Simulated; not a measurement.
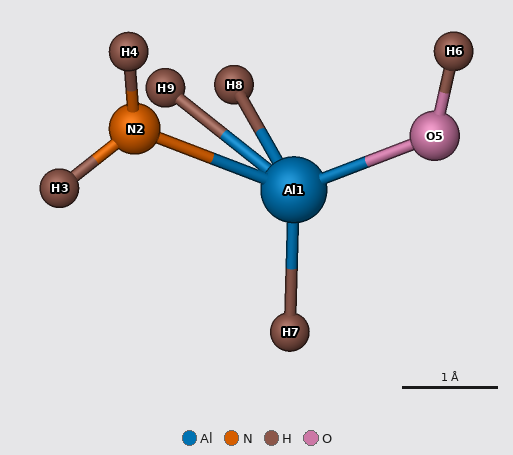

The starting structure (ball-and-stick view, seen at a tilt; atoms are numbered from 1 in the order of the input). Sticks mark near contacts. Bond lengths as drawn: Al–H 1.59 to 1.85 Å, Al–N 1.92 Å, Al–O 1.72 Å, H–N 1.03 Å and H–O 0.97 Å.

## Molecular dynamics of AlNH$_{6}$O (part 1 of 3)

System: AlNH$_{6}$O.
Method: RKS PBE-D4/def2-SVP.

It belongs to a series of runs on one base structure; here: dynamics from the highest image of the converged band. Figures and captions count atoms from 1; the log counts them from 0 in places.

### The input
```yaml
crystal:
  periodic: [false, false, false]
  atoms:
    - { symbol: Al, position_ang: [-0.126974, 0.051295, 0.115819] }
    - { symbol: "N", position_ang: [-0.038479, 0.15369, 2.032875] }
    - { symbol: H, position_ang: [-0.817047, -0.14273, 2.634235] }
    - { symbol: H, position_ang: [0.84166, 0.039826, 2.550062] }
    - { symbol: O, position_ang: [1.214261, -0.548718, -0.781267] }
    - { symbol: H, position_ang: [2.154905, -0.427419, -0.59032] }
    - { symbol: H, position_ang: [-1.581249, -0.231553, -0.456808] }
    - { symbol: H, position_ang: [0.014682, 1.869711, 0.451728] }
    - { symbol: H, position_ang: [-0.04506, 1.4072, 1.355173] }
basis:
  gaussian: { orbitals: def2-SVP }
hamiltonian:
  xc: pbe
  dispersion: d4
md:
  timestep: 0.5
  n_steps: 200
  ensemble: nve
  temperature: 100.0
  initial_velocities: maxwell_boltzmann
  seed: 10090
```

Command:
```bash
dft run input.yaml --threads 2 --pin off --max-ram 3072MiB --backend cpu --events-out ev --progress --plain --runs-dir out
```

### What the program printed
```
Engine: dft, aarch64-unknown-linux-gnu
Functional definition: PBE
  parameter kappa = 0.804
  parameter beta = 0.06672455060314922
  exchange = pbe_x(kappa = kappa, mu = beta*pi^2/3)
  correlation = pbe_c(beta = beta)
856 factors; their error is unknown
mean field evaluation 1: about -10206.8122 eV, gradient 8.2e1 eV
mean field evaluation 2: about -10141.9731 eV, gradient 1.8e2 eV
mean field evaluation 4: about -10218.6547 eV, gradient 2.2e1 eV
mean field evaluation 8: about -10219.6166 eV, gradient 1.3e-1 eV
mean field evaluation 16: about -10219.5786 eV, gradient 5.3e-5 eV
mean field -10219.57861500 eV, -375.5625870222 hartree, gradient 5.3e-5 eV, S^2 0.000000; 0 other end points of the search recorded, 0 dependent functions left out
the calculation of the forces begins
reference -10219.57865425 eV, -375.5625884645 hartree; 17, 17 occupied and 59, 59 virtual orbitals, 856 factors
md step     0: t =     0.00 fs  T =   100.0 K  F+E_penalty+E_count = -10219.70156128 eV  E_kin = 0.090482 eV  conserved = -10219.61107928 eV  (25 SCF iters)
these checks for a lower state are left out or cut short: starts, cluster_reference, orbital_swaps, neighbouring_geometries, increment
856 factors; their error is unknown
mean field -10219.57725176 eV, -375.5625369238 hartree, gradient 8.6e-6 eV, S^2 0.000000; 0 other end points of the search recorded, 0 dependent functions left out
the calculation of the forces begins
reference -10219.57729097 eV, -375.5625383650 hartree; 17, 17 occupied and 59, 59 virtual orbitals, 856 factors
md step     1: t =     0.50 fs  T =    98.4 K  F+E_penalty+E_count = -10219.70008275 eV  E_kin = 0.089042 eV  conserved = -10219.61104095 eV  (30 SCF iters)
[... from here on the SCF iterations and repeated set-up lines of each step are left out, up to the last step ...]
md step     2: t =     1.00 fs  T =    94.3 K  F+E_penalty+E_count = -10219.69624144 eV  E_kin = 0.085299 eV  conserved = -10219.61094198 eV  (29 SCF iters)
md step     3: t =     1.50 fs  T =    89.2 K  F+E_penalty+E_count = -10219.69155798 eV  E_kin = 0.080727 eV  conserved = -10219.61083069 eV  (29 SCF iters)
md step     4: t =     2.00 fs  T =    85.1 K  F+E_penalty+E_count = -10219.68773230 eV  E_kin = 0.076966 eV  conserved = -10219.61076675 eV  (29 SCF iters)
md step     5: t =     2.50 fs  T =    82.8 K  F+E_penalty+E_count = -10219.68573899 eV  E_kin = 0.074956 eV  conserved = -10219.61078335 eV  (29 SCF iters)
md step     6: t =     3.00 fs  T =    82.3 K  F+E_penalty+E_count = -10219.68533354 eV  E_kin = 0.074470 eV  conserved = -10219.61086335 eV  (29 SCF iters)
md step     7: t =     3.50 fs  T =    82.2 K  F+E_penalty+E_count = -10219.68530536 eV  E_kin = 0.074352 eV  conserved = -10219.61095317 eV  (29 SCF iters)
md step     8: t =     4.00 fs  T =    81.0 K  F+E_penalty+E_count = -10219.68428294 eV  E_kin = 0.073283 eV  conserved = -10219.61100008 eV  (29 SCF iters)
md step     9: t =     4.50 fs  T =    78.0 K  F+E_penalty+E_count = -10219.68154475 eV  E_kin = 0.070563 eV  conserved = -10219.61098141 eV  (30 SCF iters)
md step    10: t =     5.00 fs  T =    73.5 K  F+E_penalty+E_count = -10219.67737793 eV  E_kin = 0.066467 eV  conserved = -10219.61091099 eV  (29 SCF iters)
md step    11: t =     5.50 fs  T =    68.6 K  F+E_penalty+E_count = -10219.67287809 eV  E_kin = 0.062053 eV  conserved = -10219.61082494 eV  (29 SCF iters)
md step    12: t =     6.00 fs  T =    64.8 K  F+E_penalty+E_count = -10219.66939249 eV  E_kin = 0.058630 eV  conserved = -10219.61076212 eV  (29 SCF iters)
md step    13: t =     6.50 fs  T =    63.2 K  F+E_penalty+E_count = -10219.66790705 eV  E_kin = 0.057158 eV  conserved = -10219.61074925 eV  (29 SCF iters)
md step    14: t =     7.00 fs  T =    63.9 K  F+E_penalty+E_count = -10219.66862178 eV  E_kin = 0.057829 eV  conserved = -10219.61079239 eV  (30 SCF iters)
md step    15: t =     7.50 fs  T =    66.3 K  F+E_penalty+E_count = -10219.67085521 eV  E_kin = 0.059981 eV  conserved = -10219.61087456 eV  (29 SCF iters)
md step    16: t =     8.00 fs  T =    68.9 K  F+E_penalty+E_count = -10219.67331680 eV  E_kin = 0.062357 eV  conserved = -10219.61096008 eV  (29 SCF iters)
md step    17: t =     8.50 fs  T =    70.4 K  F+E_penalty+E_count = -10219.67467780 eV  E_kin = 0.063672 eV  conserved = -10219.61100531 eV  (26 SCF iters)
md step    18: t =     9.00 fs  T =    69.9 K  F+E_penalty+E_count = -10219.67424823 eV  E_kin = 0.063269 eV  conserved = -10219.61097926 eV  (29 SCF iters)
md step    19: t =     9.50 fs  T =    68.0 K  F+E_penalty+E_count = -10219.67244452 eV  E_kin = 0.061560 eV  conserved = -10219.61088417 eV  (29 SCF iters)
md step    20: t =    10.00 fs  T =    66.3 K  F+E_penalty+E_count = -10219.67073751 eV  E_kin = 0.059976 eV  conserved = -10219.61076188 eV  (29 SCF iters)
md step    21: t =    10.50 fs  T =    66.7 K  F+E_penalty+E_count = -10219.67100379 eV  E_kin = 0.060331 eV  conserved = -10219.61067275 eV  (30 SCF iters)
md step    22: t =    11.00 fs  T =    70.7 K  F+E_penalty+E_count = -10219.67461113 eV  E_kin = 0.063955 eV  conserved = -10219.61065566 eV  (30 SCF iters)
md step    23: t =    11.50 fs  T =    78.6 K  F+E_penalty+E_count = -10219.68183438 eV  E_kin = 0.071134 eV  conserved = -10219.61070036 eV  (30 SCF iters)
md step    24: t =    12.00 fs  T =    89.8 K  F+E_penalty+E_count = -10219.69200698 eV  E_kin = 0.081250 eV  conserved = -10219.61075700 eV  (30 SCF iters)
md step    25: t =    12.50 fs  T =   103.3 K  F+E_penalty+E_count = -10219.70427199 eV  E_kin = 0.093499 eV  conserved = -10219.61077317 eV  (29 SCF iters)
md step    26: t =    13.00 fs  T =   119.0 K  F+E_penalty+E_count = -10219.71838817 eV  E_kin = 0.107662 eV  conserved = -10219.61072634 eV  (29 SCF iters)
md step    27: t =    13.50 fs  T =   137.6 K  F+E_penalty+E_count = -10219.73509707 eV  E_kin = 0.124465 eV  conserved = -10219.61063213 eV  (29 SCF iters)
md step    28: t =    14.00 fs  T =   160.7 K  F+E_penalty+E_count = -10219.75591004 eV  E_kin = 0.145378 eV  conserved = -10219.61053248 eV  (29 SCF iters)
md step    29: t =    14.50 fs  T =   190.1 K  F+E_penalty+E_count = -10219.78248191 eV  E_kin = 0.172003 eV  conserved = -10219.61047911 eV  (29 SCF iters)
md step    30: t =    15.00 fs  T =   226.9 K  F+E_penalty+E_count = -10219.81582992 eV  E_kin = 0.205308 eV  conserved = -10219.61052175 eV  (29 SCF iters)
md step    31: t =    15.50 fs  T =   270.7 K  F+E_penalty+E_count = -10219.85560092 eV  E_kin = 0.244901 eV  conserved = -10219.61070028 eV  (29 SCF iters)
md step    32: t =    16.00 fs  T =   318.8 K  F+E_penalty+E_count = -10219.89952596 eV  E_kin = 0.288490 eV  conserved = -10219.61103566 eV  (29 SCF iters)
md step    33: t =    16.50 fs  T =   366.6 K  F+E_penalty+E_count = -10219.94321948 eV  E_kin = 0.331710 eV  conserved = -10219.61150906 eV  (29 SCF iters)
md step    34: t =    17.00 fs  T =   407.4 K  F+E_penalty+E_count = -10219.98062336 eV  E_kin = 0.368598 eV  conserved = -10219.61202565 eV  (29 SCF iters, 3 dispersion substeps)
md step    35: t =    17.50 fs  T =   434.6 K  F+E_penalty+E_count = -10220.00557984 eV  E_kin = 0.393202 eV  conserved = -10219.61237737 eV  (24 SCF iters, 3 dispersion substeps)
md step    36: t =    18.00 fs  T =   445.0 K  F+E_penalty+E_count = -10220.01493005 eV  E_kin = 0.402655 eV  conserved = -10219.61227524 eV  (28 SCF iters, 3 dispersion substeps)
md step    37: t =    18.50 fs  T =   443.1 K  F+E_penalty+E_count = -10220.01246464 eV  E_kin = 0.400918 eV  conserved = -10219.61154620 eV  (28 SCF iters, 3 dispersion substeps)
md step    38: t =    19.00 fs  T =   442.4 K  F+E_penalty+E_count = -10220.01076141 eV  E_kin = 0.400301 eV  conserved = -10219.61046082 eV  (29 SCF iters, 3 dispersion substeps)
md step    39: t =    19.50 fs  T =   460.6 K  F+E_penalty+E_count = -10220.02657548 eV  E_kin = 0.416781 eV  conserved = -10219.60979400 eV  (28 SCF iters, 3 dispersion substeps)
md step    40: t =    20.00 fs  T =   507.7 K  F+E_penalty+E_count = -10220.06962490 eV  E_kin = 0.459406 eV  conserved = -10219.61021895 eV  (28 SCF iters, 3 dispersion substeps)
md step    41: t =    20.50 fs  T =   576.8 K  F+E_penalty+E_count = -10220.13342726 eV  E_kin = 0.521876 eV  conserved = -10219.61155119 eV  (25 SCF iters, 3 dispersion substeps)
md step    42: t =    21.00 fs  T =   646.8 K  F+E_penalty+E_count = -10220.19816920 eV  E_kin = 0.585279 eV  conserved = -10219.61289019 eV  (26 SCF iters, 3 dispersion substeps)
md step    43: t =    21.50 fs  T =   696.4 K  F+E_penalty+E_count = -10220.24356686 eV  E_kin = 0.630076 eV  conserved = -10219.61349106 eV  (27 SCF iters, 3 dispersion substeps)
md step    44: t =    22.00 fs  T =   714.7 K  F+E_penalty+E_count = -10220.25989686 eV  E_kin = 0.646646 eV  conserved = -10219.61325054 eV  (27 SCF iters, 3 dispersion substeps)
md step    45: t =    22.50 fs  T =   704.6 K  F+E_penalty+E_count = -10220.25006769 eV  E_kin = 0.637565 eV  conserved = -10219.61250316 eV  (27 SCF iters, 3 dispersion substeps)
md step    46: t =    23.00 fs  T =   677.9 K  F+E_penalty+E_count = -10220.22505316 eV  E_kin = 0.613412 eV  conserved = -10219.61164106 eV  (28 SCF iters, 3 dispersion substeps)
md step    47: t =    23.50 fs  T =   648.9 K  F+E_penalty+E_count = -10220.19804224 eV  E_kin = 0.587122 eV  conserved = -10219.61092064 eV  (28 SCF iters, 3 dispersion substeps)
md step    48: t =    24.00 fs  T =   629.9 K  F+E_penalty+E_count = -10220.18036259 eV  E_kin = 0.569912 eV  conserved = -10219.61045018 eV  (29 SCF iters, 3 dispersion substeps)
md step    49: t =    24.50 fs  T =   629.2 K  F+E_penalty+E_count = -10220.17958814 eV  E_kin = 0.569342 eV  conserved = -10219.61024641 eV  (28 SCF iters, 3 dispersion substeps)
md step    50: t =    25.00 fs  T =   650.8 K  F+E_penalty+E_count = -10220.19910927 eV  E_kin = 0.588821 eV  conserved = -10219.61028818 eV  (29 SCF iters, 3 dispersion substeps)
md step    51: t =    25.50 fs  T =   693.9 K  F+E_penalty+E_count = -10220.23836997 eV  E_kin = 0.627817 eV  conserved = -10219.61055290 eV  (27 SCF iters, 3 dispersion substeps)
md step    52: t =    26.00 fs  T =   753.9 K  F+E_penalty+E_count = -10220.29321072 eV  E_kin = 0.682176 eV  conserved = -10219.61103442 eV  (28 SCF iters, 3 dispersion substeps)
md step    53: t =    26.50 fs  T =   822.6 K  F+E_penalty+E_count = -10220.35604920 eV  E_kin = 0.744316 eV  conserved = -10219.61173334 eV  (26 SCF iters, 3 dispersion substeps)
md step    54: t =    27.00 fs  T =   888.0 K  F+E_penalty+E_count = -10220.41607931 eV  E_kin = 0.803481 eV  conserved = -10219.61259849 eV  (28 SCF iters, 3 dispersion substeps)
md step    55: t =    27.50 fs  T =   936.1 K  F+E_penalty+E_count = -10220.46038992 eV  E_kin = 0.846971 eV  conserved = -10219.61341928 eV  (27 SCF iters, 3 dispersion substeps)
md step    56: t =    28.00 fs  T =   954.6 K  F+E_penalty+E_count = -10220.47750530 eV  E_kin = 0.863747 eV  conserved = -10219.61375845 eV  (28 SCF iters, 3 dispersion substeps)
md step    57: t =    28.50 fs  T =   940.4 K  F+E_penalty+E_count = -10220.46400970 eV  E_kin = 0.850879 eV  conserved = -10219.61313042 eV  (28 SCF iters, 3 dispersion substeps)
md step    58: t =    29.00 fs  T =   905.8 K  F+E_penalty+E_count = -10220.43117694 eV  E_kin = 0.819630 eV  conserved = -10219.61154734 eV  (27 SCF iters, 3 dispersion substeps)
md step    59: t =    29.50 fs  T =   877.3 K  F+E_penalty+E_count = -10220.40373426 eV  E_kin = 0.793769 eV  conserved = -10219.60996477 eV  (27 SCF iters, 3 dispersion substeps)
md step    60: t =    30.00 fs  T =   879.4 K  F+E_penalty+E_count = -10220.40536171 eV  E_kin = 0.795678 eV  conserved = -10219.60968331 eV  (28 SCF iters, 3 dispersion substeps)
md step    61: t =    30.50 fs  T =   916.4 K  F+E_penalty+E_count = -10220.44017088 eV  E_kin = 0.829220 eV  conserved = -10219.61095107 eV  (28 SCF iters, 3 dispersion substeps)
md step    62: t =    31.00 fs  T =   968.7 K  F+E_penalty+E_count = -10220.48921196 eV  E_kin = 0.876539 eV  conserved = -10219.61267295 eV  (27 SCF iters, 3 dispersion substeps)
md step    63: t =    31.50 fs  T =  1008.2 K  F+E_penalty+E_count = -10220.52591257 eV  E_kin = 0.912247 eV  conserved = -10219.61366585 eV  (27 SCF iters, 3 dispersion substeps)
md step    64: t =    32.00 fs  T =  1016.7 K  F+E_penalty+E_count = -10220.53358897 eV  E_kin = 0.919965 eV  conserved = -10219.61362435 eV  (27 SCF iters, 3 dispersion substeps)
md step    65: t =    32.50 fs  T =   992.5 K  F+E_penalty+E_count = -10220.51099621 eV  E_kin = 0.898072 eV  conserved = -10219.61292429 eV  (27 SCF iters, 3 dispersion substeps)
md step    66: t =    33.00 fs  T =   945.5 K  F+E_penalty+E_count = -10220.46756197 eV  E_kin = 0.855517 eV  conserved = -10219.61204520 eV  (27 SCF iters, 3 dispersion substeps)
md step    67: t =    33.50 fs  T =   889.7 K  F+E_penalty+E_count = -10220.41631774 eV  E_kin = 0.805043 eV  conserved = -10219.61127508 eV  (26 SCF iters, 3 dispersion substeps)
md step    68: t =    34.00 fs  T =   838.3 K  F+E_penalty+E_count = -10220.36923437 eV  E_kin = 0.758524 eV  conserved = -10219.61070993 eV  (28 SCF iters, 3 dispersion substeps)
md step    69: t =    34.50 fs  T =   801.3 K  F+E_penalty+E_count = -10220.33537314 eV  E_kin = 0.725016 eV  conserved = -10219.61035667 eV  (27 SCF iters, 3 dispersion substeps)
md step    70: t =    35.00 fs  T =   785.0 K  F+E_penalty+E_count = -10220.32047112 eV  E_kin = 0.710245 eV  conserved = -10219.61022621 eV  (27 SCF iters, 3 dispersion substeps)
md step    71: t =    35.50 fs  T =   791.6 K  F+E_penalty+E_count = -10220.32660691 eV  E_kin = 0.716235 eV  conserved = -10219.61037191 eV  (28 SCF iters, 3 dispersion substeps)
md step    72: t =    36.00 fs  T =   818.4 K  F+E_penalty+E_count = -10220.35137604 eV  E_kin = 0.740512 eV  conserved = -10219.61086435 eV  (27 SCF iters, 3 dispersion substeps)
md step    73: t =    36.50 fs  T =   856.8 K  F+E_penalty+E_count = -10220.38697385 eV  E_kin = 0.775264 eV  conserved = -10219.61170999 eV  (27 SCF iters, 3 dispersion substeps)
md step    74: t =    37.00 fs  T =   892.6 K  F+E_penalty+E_count = -10220.42040912 eV  E_kin = 0.807665 eV  conserved = -10219.61274388 eV  (27 SCF iters, 3 dispersion substeps)
md step    75: t =    37.50 fs  T =   909.4 K  F+E_penalty+E_count = -10220.43640015 eV  E_kin = 0.822845 eV  conserved = -10219.61355540 eV  (27 SCF iters, 3 dispersion substeps)
md step    76: t =    38.00 fs  T =   895.5 K  F+E_penalty+E_count = -10220.42384563 eV  E_kin = 0.810278 eV  conserved = -10219.61356731 eV  (27 SCF iters, 3 dispersion substeps)
md step    77: t =    38.50 fs  T =   853.0 K  F+E_penalty+E_count = -10220.38424597 eV  E_kin = 0.771810 eV  conserved = -10219.61243573 eV  (27 SCF iters, 3 dispersion substeps)
md step    78: t =    39.00 fs  T =   801.5 K  F+E_penalty+E_count = -10220.33589698 eV  E_kin = 0.725242 eV  conserved = -10219.61065470 eV  (27 SCF iters, 3 dispersion substeps)
md step    79: t =    39.50 fs  T =   769.4 K  F+E_penalty+E_count = -10220.30568858 eV  E_kin = 0.696128 eV  conserved = -10219.60956050 eV  (27 SCF iters, 3 dispersion substeps)
md step    80: t =    40.00 fs  T =   773.1 K  F+E_penalty+E_count = -10220.30967072 eV  E_kin = 0.699554 eV  conserved = -10219.61011643 eV  (27 SCF iters, 3 dispersion substeps)
md step    81: t =    40.50 fs  T =   804.4 K  F+E_penalty+E_count = -10220.33958994 eV  E_kin = 0.727797 eV  conserved = -10219.61179278 eV  (26 SCF iters, 3 dispersion substeps)
md step    82: t =    41.00 fs  T =   836.7 K  F+E_penalty+E_count = -10220.37028783 eV  E_kin = 0.757059 eV  conserved = -10219.61322915 eV  (27 SCF iters, 3 dispersion substeps)
md step    83: t =    41.50 fs  T =   846.0 K  F+E_penalty+E_count = -10220.37914947 eV  E_kin = 0.765502 eV  conserved = -10219.61364753 eV  (25 SCF iters, 3 dispersion substeps)
md step    84: t =    42.00 fs  T =   823.4 K  F+E_penalty+E_count = -10220.35818648 eV  E_kin = 0.744997 eV  conserved = -10219.61318982 eV  (27 SCF iters, 3 dispersion substeps)
md step    85: t =    42.50 fs  T =   774.3 K  F+E_penalty+E_count = -10220.31296606 eV  E_kin = 0.700610 eV  conserved = -10219.61235580 eV  (27 SCF iters, 3 dispersion substeps)
md step    86: t =    43.00 fs  T =   711.8 K  F+E_penalty+E_count = -10220.25559122 eV  E_kin = 0.644070 eV  conserved = -10219.61152153 eV  (27 SCF iters, 3 dispersion substeps)
md step    87: t =    43.50 fs  T =   649.9 K  F+E_penalty+E_count = -10220.19885210 eV  E_kin = 0.588005 eV  conserved = -10219.61084754 eV  (27 SCF iters, 3 dispersion substeps)
md step    88: t =    44.00 fs  T =   600.1 K  F+E_penalty+E_count = -10220.15338385 eV  E_kin = 0.543002 eV  conserved = -10219.61038233 eV  (27 SCF iters, 3 dispersion substeps)
md step    89: t =    44.50 fs  T =   570.8 K  F+E_penalty+E_count = -10220.12659085 eV  E_kin = 0.516429 eV  conserved = -10219.61016230 eV  (27 SCF iters, 3 dispersion substeps)
md step    90: t =    45.00 fs  T =   565.5 K  F+E_penalty+E_count = -10220.12192230 eV  E_kin = 0.511682 eV  conserved = -10219.61023983 eV  (27 SCF iters, 3 dispersion substeps)
md step    91: t =    45.50 fs  T =   582.9 K  F+E_penalty+E_count = -10220.13806103 eV  E_kin = 0.527406 eV  conserved = -10219.61065535 eV  (27 SCF iters, 3 dispersion substeps)
md step    92: t =    46.00 fs  T =   615.6 K  F+E_penalty+E_count = -10220.16839865 eV  E_kin = 0.557004 eV  conserved = -10219.61139461 eV  (27 SCF iters, 3 dispersion substeps)
md step    93: t =    46.50 fs  T =   651.1 K  F+E_penalty+E_count = -10220.20145820 eV  E_kin = 0.589119 eV  conserved = -10219.61233879 eV  (27 SCF iters, 3 dispersion substeps)
md step    94: t =    47.00 fs  T =   674.0 K  F+E_penalty+E_count = -10220.22301688 eV  E_kin = 0.609808 eV  conserved = -10219.61320894 eV  (26 SCF iters, 3 dispersion substeps)
md step    95: t =    47.50 fs  T =   671.0 K  F+E_penalty+E_count = -10220.22067043 eV  E_kin = 0.607116 eV  conserved = -10219.61355422 eV  (27 SCF iters, 3 dispersion substeps)
md step    96: t =    48.00 fs  T =   638.5 K  F+E_penalty+E_count = -10220.19068240 eV  E_kin = 0.577741 eV  conserved = -10219.61294152 eV  (27 SCF iters, 3 dispersion substeps)
md step    97: t =    48.50 fs  T =   588.5 K  F+E_penalty+E_count = -10220.14391663 eV  E_kin = 0.532484 eV  conserved = -10219.61143229 eV  (27 SCF iters, 3 dispersion substeps)
md step    98: t =    49.00 fs  T =   546.0 K  F+E_penalty+E_count = -10220.10397540 eV  E_kin = 0.494039 eV  conserved = -10219.60993688 eV  (27 SCF iters, 3 dispersion substeps)
md step    99: t =    49.50 fs  T =   534.6 K  F+E_penalty+E_count = -10220.09336715 eV  E_kin = 0.483728 eV  conserved = -10219.60963956 eV  (27 SCF iters, 3 dispersion substeps)
md step   100: t =    50.00 fs  T =   559.0 K  F+E_penalty+E_count = -10220.11654889 eV  E_kin = 0.505795 eV  conserved = -10219.61075418 eV  (27 SCF iters, 3 dispersion substeps)
md step   101: t =    50.50 fs  T =   601.9 K  F+E_penalty+E_count = -10220.15685861 eV  E_kin = 0.544568 eV  conserved = -10219.61229071 eV  (27 SCF iters, 3 dispersion substeps)
md step   102: t =    51.00 fs  T =   638.0 K  F+E_penalty+E_count = -10220.19047172 eV  E_kin = 0.577279 eV  conserved = -10219.61319283 eV  (27 SCF iters, 3 dispersion substeps)
md step   103: t =    51.50 fs  T =   650.8 K  F+E_penalty+E_count = -10220.20205800 eV  E_kin = 0.588857 eV  conserved = -10219.61320119 eV  (27 SCF iters, 3 dispersion substeps)
md step   104: t =    52.00 fs  T =   637.6 K  F+E_penalty+E_count = -10220.18958757 eV  E_kin = 0.576930 eV  conserved = -10219.61265718 eV  (27 SCF iters, 3 dispersion substeps)
```

Timing: the PBE-D4/def2-SVP dynamics run behind this (9 atoms in its input) took 3.2 min (wall time) on 2 threads of Arm Neoverse V2, with a peak memory of 0.13 GiB. The host was shared, so the time is rough. The program was a development build.
